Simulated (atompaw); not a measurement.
**Run report: Fm, pseudopotential generation**

System: fermium (Fm, Z = 100), core [Xe] 4f14 5d10, reference valence 5f12 6s2 6p6 6d0 7s2 7p0, valence charge 22.
Method: PAW (atompaw) potential, PBE, scalar-relativistic, made with atompaw 4.2.0.5.

## The program's output
```
 Completed calculations for Fm (AE)

 Exchange-correlation type: GGA, Perdew-Burke-Ernzerhof

 Radial integration grid is logarithmic
 r0 =   6.9762227E-05 h =   6.9762227E-03   n =      2001 rmax =   8.0000000E+01

 Scalar relativistic calculation

 AEatom converged in  65 iterations
   nz     = 100.00
   delta  =       5.714700436076E-15

 All Electron Orbital energies:
  n  l      occupancy      energy
  1  0      2.0000000E+00 -1.0509862E+04
  2  0      2.0000000E+00 -2.0306762E+03
  3  0      2.0000000E+00 -5.2585318E+02
  4  0      2.0000000E+00 -1.4016459E+02
  5  0      2.0000000E+00 -3.2136994E+01
  6  0      2.0000000E+00 -4.4148760E+00
  7  0      2.0000000E+00 -2.9742399E-01
  2  1      6.0000000E+00 -1.6275267E+03
  3  1      6.0000000E+00 -4.1621283E+02
  4  1      6.0000000E+00 -1.0453783E+02
  5  1      6.0000000E+00 -2.0733790E+01
  6  1      6.0000000E+00 -1.8300504E+00
  7  1      0.0000000E+00 -6.0994640E-02
  3  2      1.0000000E+01 -3.3412019E+02
  4  2      1.0000000E+01 -7.3258715E+01
  5  2      1.0000000E+01 -1.0031808E+01
  6  2      0.0000000E+00 -3.6405846E-02
  4  3      1.4000000E+01 -4.1624918E+01
  5  3      1.2000000E+01 -3.6525624E-01

 Total energy
   Total                    :   -69467.33039521376486

 ---
 Completed calculations for Fm (SC)

 Exchange-correlation type: GGA, Perdew-Burke-Ernzerhof

 Radial integration grid is logarithmic
 r0 =   6.9762227E-05 h =   6.9762227E-03   n =      2001 rmax =   8.0000000E+01

 Scalar relativistic calculation

 SCatom converged in   4 iterations
   nz     = 100.00
   delta  =       3.604203270405E-15

 Valence Electron Orbital energies:
  n  l      occupancy      energy
   6  0      2.0000000E+00 -4.4148760E+00
   7  0      2.0000000E+00 -2.9742399E-01
   6  1      6.0000000E+00 -1.8300504E+00
   7  1      0.0000000E+00 -6.0994643E-02
   6  2      0.0000000E+00 -3.6405846E-02
   5  3      1.2000000E+01 -3.6525624E-01

 Total energy
   Total                    :   -69467.33039522086619
   Valence                  :    -1379.91959989933503

 PAW parameters:
       lmax =            3
         rc =    3.0137335682294881
        irc =         1531
   rc_shape =    2.5669605862860063
    rc_vloc =    2.3119150556972095
    rc_core =    2.6030279659410289
   Vloc: Norm-conserving Troullier-Martins with l= 4;e=   0.0000E+00
   Projector type: Bloechl + Gram-Schmidt ortho.
   Bessel compensation charge shape zeroed at   2.5670E+00

 Number of basis functions     8
 No.   n  nodes  l      Energy         Cp coeff         Occ
  1    6    5    0   -0.4414876E+01 -0.6001107E+01  0.2000000E+01
  2    7    6    0   -0.2974240E+00 -0.7166508E+01  0.2000000E+01
  3    6    4    1   -0.1830050E+01 -0.5244224E+01  0.6000000E+01
  4    7    5    1   -0.6099464E-01 -0.6702014E+01  0.0000000E+00
  5    6    3    2   -0.3640585E-01 -0.3856810E+01  0.0000000E+00
  6  999    4    2    0.4000000E+01 -0.7098164E+01  0.0000000E+00
  7    5    1    3   -0.3652562E+00  0.6185996E+01  0.1200000E+02
  8  999    2    3    0.5000000E-01  0.8596387E+01  0.0000000E+00

 Eigenvalues of overlap operator (in the basis of projectors):
    1        6.84929050E-02
    2        2.09613340E-01
    3        2.97384688E-01
    4        1.79073144E+00
    5        2.58243313E+00
    6        5.46907883E+00
    7        1.04229472E+01
    8        1.98547642E+01

 Orbital leakage outside PAW augmentation regions
   orb  is_core?  %out_of_sphere
   1 0    T           0.00
   2 0    T           0.00
   3 0    T           0.00
   4 0    T           0.00
   5 0    T           0.00
   6 0    F           0.10
   7 0    F          70.43
   2 1    T           0.00
   3 1    T           0.00
   4 1    T          -0.00
   5 1    T           0.00
   6 1    F           2.09
   7 1    F          95.68
   3 2    T           0.00
   4 2    T          -0.00
   5 2    T           0.00
   6 2    F          64.13
   4 3    T           0.00
   5 3    F           1.19

 Summary of PAW energies
   Total valence energy     :  -1379.91958359022283
   Smooth energy            :    -49.58180885946360
   One center               :  -1330.33777473075929
   Smooth kinetic           :     84.38161736507105
   Vloc energy              :    -98.31314357760613
   Smooth exch-corr         :    -38.83278345780057
   One-center xc            :  -1063.04226863424674
```

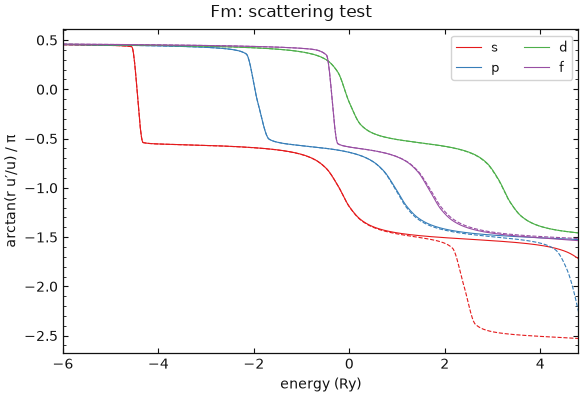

Fig. 1: Unwrapped phase arctan(r u′/u) in units of π against energy, all-electron (solid) and pseudo (dashed); the pseudo phase is matched to the all-electron one at the reference energy. Here u = r R(r). A near-vertical step is a level narrower than the spacing of the points behind the curves.

- Ghost states: Going away from the reference energies, the phases part by more than π/2 in: s at about 2.4 Ry (above its reference energy, pseudo phase lower); p at about 4.7 Ry (above its reference energy, pseudo phase lower). Such a step is either a state that only one of the two atoms has or an ordinary level shifted in energy. The separate test gives: no ghost state below the valence levels in the s, p, d, f channels.
- Range over which the phases agree within 0.05 rad: s: up to about 1.3 Ry; p: up to about 2.9 Ry; d: over the whole range drawn; f: up to about 1.6 Ry.

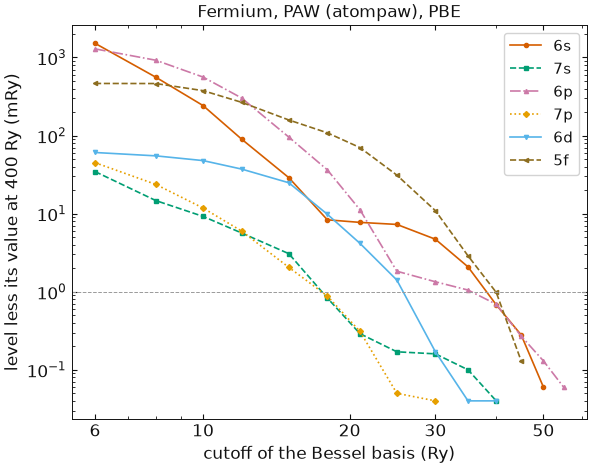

Fig. 2: The pseudo-atom Hamiltonian at the reference potential is diagonalised in spherical Bessel functions (20 bohr box) up to the cutoff. Curves: distance of each valence level from its value at 400 Ry.

- Cutoffs from which each level stays within 1 mRy: 6s: 40 Ry; 7s: 18 Ry; 6p: 40 Ry; 7p: 18 Ry; 6d: 30 Ry; 5f: 40 Ry.
- Cutoffs for 10 and 1 mRy in the occupation-weighted sum of levels: 45 Ry and 55 Ry, on the ladder of cutoffs that was run.

## The input
```
Fm 100
GGA-PBE scalarrelativistic loggrid 2001 logderivrange -6 5 276
7 7 6 5 0 0
7 1 0
6 2 0
5 3 12
0 0 0
c
c
c
c
c
v
v
c
c
c
c
v
v
c
c
c
v
c
v
3
3.00 2.55 2.30 2.60
n
n
y
4
n
y
0.05
n
bloechl besselshape
4 0 troulliermartins
```

The lines that ask for output files, and the closing END, are left off the end of the input.

Launched with:
```bash
atompaw < Fm.input > Fm.log
```

## Summary

- outcome: generated, with a spurious state above the valence levels
- cutoffs needed: 45 Ry and 55 Ry (the cutoffs, on a coarse ladder, from which the occupation-weighted sum of valence levels, in a spherical-Bessel basis at the reference potential, stays within 10 and 1 mRy of its value at 400 Ry); ghost states and empty shells don't enter this sum
- ghost test: no ghost state below the valence levels in the s, p, d, f channels (spherical-Bessel basis up to 400 Ry, 20 bohr box)
- lowest eigenvalue of the overlap operator S in a Bessel basis (separate test): 0.26 (s channel)
- overlap eigenvalues printed by atompaw (projector basis): 0.0685, 0.21, 0.297, 1.79, 2.58, 5.47, 10.4, 19.9
- share of each valence orbital outside the PAW sphere: 6s 0 %, 7s 70 %, 6p 2 %, 7p 96 %, 6d 64 %, 5f 1 %
- clearest signs, in the scattering phases, of states that the all-electron atom lacks: s near 3.7 Ry
- range over which the phases arctan(r u′/u) at the test radius agree within 0.05 rad (a looser test near the poles than one of phase shifts): s: up to about 1.3 Ry; p: up to about 2.9 Ry; d: over the whole range computed; f: up to about 1.6 Ry
- valence energy, all-electron and PAW: −1379.9196 and −1379.9196 Ry
- hardware: 1 CPU thread, shared host
- wall time: 33 s

## Remarks

The Bessel test looks below the valence levels only. The scattering phases show an s state near 3.7 Ry, 4.0 Ry above the channel's reference energy, that the all-electron atom lacks; it spoils states at that energy.
